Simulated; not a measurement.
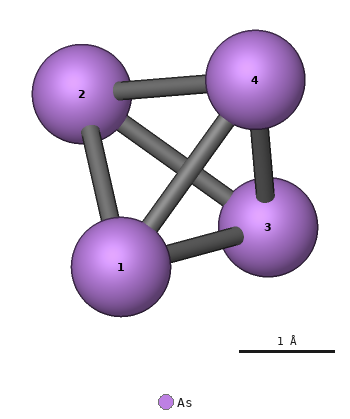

Fig. 1: The structure as given in the input (ball-and-stick view, seen on its broad side; atoms are numbered from 1 in the order of the input).

**Single-point calculation of As4**

- system: As4, multiplicity 3, SMILES [As]12[As]3[As]1[As]23
- method: r2SCAN/cc-pVDZ, UKS

The run did not end well. The geometry is that of the parent species in another charge or spin state. The geometry comes from this level: PBE0-D4/def2-TZVP.

## Log
```
Functional definition: r2SCAN
  name "r2SCAN"
  parameter k0 = 0.174
  parameter k1 = 0.065
  parameter a1 = 4.9479
  exchange = r2scan_x(k0 = k0, k1 = k1, a1 = a1)
  correlation = r2scan_c
2312 factors; integrals over basis functions are off by at most 4.5e-9 eV
mean field evaluation 1: about -243359.5501 eV, gradient 5.5e0 eV
mean field evaluation 2: about -243359.5127 eV, gradient 6.8e0 eV
mean field evaluation 4: about -243360.0810 eV, gradient 1.5e0 eV
mean field evaluation 8: about -243360.1223 eV, gradient 1.4e-1 eV
mean field evaluation 16: about -243360.1073 eV, gradient 4.6e-3 eV
mean field evaluation 32: about -243360.1073 eV, gradient 1.3e-7 eV
mean field evaluation 64: about -243359.8146 eV, gradient 9.5e-1 eV
mean field evaluation 96: about -243360.1073 eV, gradient 8.3e-6 eV
mean field evaluation 128: about -243360.1039 eV, gradient 1.4e-1 eV
mean field evaluation 160: about -243360.1073 eV, gradient 1.8e-7 eV
mean field evaluation 192: about -243358.6341 eV, gradient 3.8e0 eV
mean field evaluation 224: about -243360.1162 eV, gradient 1.1e-1 eV
```

This output came from the following input.

## The input
```yaml
crystal:
  periodic: [false, false, false]
  atoms:
    - {symbol: As, position_ang: [0.408230, -1.037610, 0.980150]}
    - {symbol: As, position_ang: [-0.244980, 1.281220, 0.708840]}
    - {symbol: As, position_ang: [-1.243230, -0.430680, -0.687660]}
    - {symbol: As, position_ang: [1.079970, 0.187070, -1.001320]}
basis:
  gaussian:
    orbitals: cc-pVDZ
magnetization:
  spin_polarized: true
  initial_magnetization: 2
hamiltonian:
  xc: r2scan
accuracy: high
output:
  orbitals: {seedname: orbitals}
```

Launch command:
```bash
dft run job.yaml --threads 1 --pin off --max-ram 3480MiB --events-out events.jsonl --progress --plain --runs-dir runs
```

## What the run reported

- outcome: stopped at the time limit
- hardware: 1 thread of Intel Xeon (Emerald Rapids), 32 GiB of memory available, shared host
- wall time: 4.6 min
- peak memory: 0.65 GiB

## Diagnosis

The run was cut off by its time limit, so the output is incomplete.
